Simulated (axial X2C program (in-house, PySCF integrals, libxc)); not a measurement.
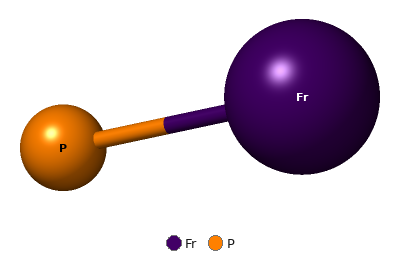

The molecule at the reference distance of 3.330 Å.

**Relativistic diatomic calculation, with input and output: FrP⁺**

FrP⁺. The reference is closed-shell FrP; the roots are the vertical energies to take an electron from it, which leaves states of FrP⁺. The distance is the PBE0 minimum at charge 0. Computed at this level: EOM-IP-CCSD, two-component X2C with atomic mean-field Coulomb and Gaunt terms, Fr dyall-cv3z, P dyall-v3z (cores contracted) (axial X2C program (in-house, PySCF integrals, libxc)).

### Summary

```
                                                                                                         quantity                                                                 value
                                                                                                          outcome                                                             converged
                                                                                   HF energy of the reference FrP                                                  −24615.46092 hartree
                                                                                  MP2 energy of the reference FrP                                                  −24615.72981 hartree
CCSD energy of the reference FrP (with the MP2 share of the virtual spinors left out of the coupled-cluster step)                                                  −24615.77591 hartree
                                                                              CCSD(T) energy of the reference FrP                                                  −24615.79003 hartree
                                         T1 diagnostic (spinor form; for a closed shell √2 times the usual value)                                                                 0.015
                                                                                                         hardware  1 thread of Arm Neoverse V1, 24 GiB of memory available, shared host
                                                                                                        wall time                                                                  12 s
                                                                                                      peak memory                                                              0.94 GiB
```

### Input
```
{"zs": [87, 15], "q": 1, "bas": ["dyall-cv3z", "dyall-v3z"], "r0": 3.2, "eom": "ip", "rq": 0, "thr": -2.0, "nmax": 95, "grid": [1, 0.96, 1.045, 0.92, 1.09, 1.15]}
```

The line is the task of a batch: nuclear charges, charge, bases, a first guess of the distance and further settings. This report covers the levels named above. The log is that of the reference distance 3.33 Å.

The run was one of a batch that the task file lists, launched with:
```bash
python <driver script> task.json out
```

### Output
```
two-component X2C + atomic mean field  HF
basis functions 227  fitting functions 1218  grid points 5085
iter        total energy     max residual
   1     -24615.425845603     1.23e+00
   2     -24615.460029123     1.11e-02
   3     -24615.460782389     1.95e-02
   4     -24615.460894417     3.87e-03
   5     -24615.460914160     1.99e-03
   6     -24615.460917802     9.35e-04
   7     -24615.460918193     6.23e-05
   8     -24615.460918216     4.25e-05
   9     -24615.460918218     9.46e-06
  10     -24615.460918218     3.17e-06
  11     -24615.460918218     9.84e-07
converged
one-electron -33931.28427831  Coulomb 9588.55405141  exact exchange -455.09016600  xc functional 0.00000000  nuclear repulsion 207.38025833  atomic mean-field constant -25.02078365
correlated 14  virtual 266  natural virtual 92  E(MP2) -0.268890286  MP2 remainder -0.012692501
iter   CCSD correlation   residual
   1     -0.284306813   1.54e-01
   2     -0.296196290   9.15e-02
   3     -0.299331291   6.01e-02
   4     -0.301028677   4.03e-02
   5     -0.301852902   2.03e-02
   6     -0.302137049   9.17e-03
   7     -0.302263730   4.91e-03
   8     -0.302286053   2.80e-03
   9     -0.302284359   1.15e-03
  10     -0.302296943   3.56e-04
  11     -0.302300463   1.46e-04
  12     -0.302301922   6.54e-05
  13     -0.302302195   3.23e-05
  14     -0.302302404   1.96e-05
  15     -0.302302569   1.20e-05
  16     -0.302302726   8.43e-06
  17     -0.302302835   5.71e-06
  18     -0.302302843   2.90e-06
(T) -0.014117442134918364  T1 0.0146  D1 0.0264  max T2 0.329
EOM-IP-CCSD roots
2*Omega      energy/Eh   energy/eV  one-particle weight
    1       0.20578290      5.5996      0.879
    1       0.23473205      6.3874      0.937
    1       0.30386008      8.2685      0.043
    1       0.49859676     13.5675      0.700
    3       0.25599296      6.9659      0.000
    3       0.30763842      8.3713      0.000
    3       0.31475968      8.5650      0.000
    5       0.30639346      8.3374      0.000
```

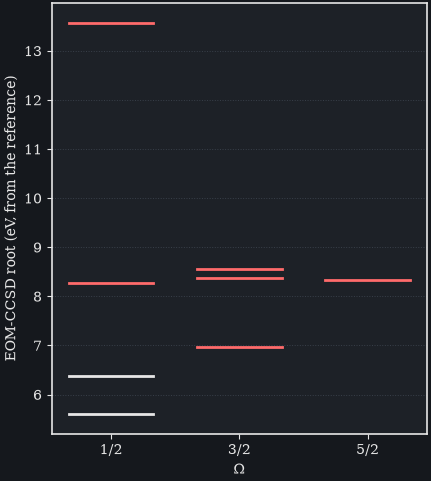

EOM-CCSD roots by Ω at 3.33 Å; roots whose one-particle weight is under 0.8 have the second colour. The lowest has Ω = 1/2 and lies at 5.600 eV, with one-particle weight 0.88. 6 of the 8 roots are less well described at this level.
